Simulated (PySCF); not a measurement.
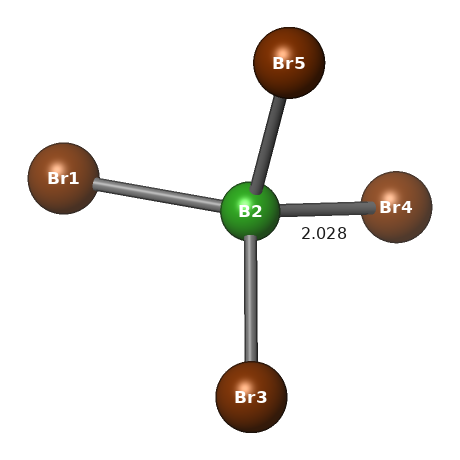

Bond lengths are marked in Å; every bond is drawn as one stick. Charge −1, singlet. The geometry was computed by an optimisation with PBE0-D3(BJ)/def2-SVP. No frequency run is at hand to confirm it as a minimum.

### Assign a bond order to each marked bond.

B2–Br4 single. This is one Lewis structure.

### Give the structure as SMILES.

Br[B-](Br)(Br)Br

Run time: the PBE0-D3(BJ)/def2-SVP geometry optimisation behind this (5 atoms in its input) took 67 s on one thread (processor not recorded).
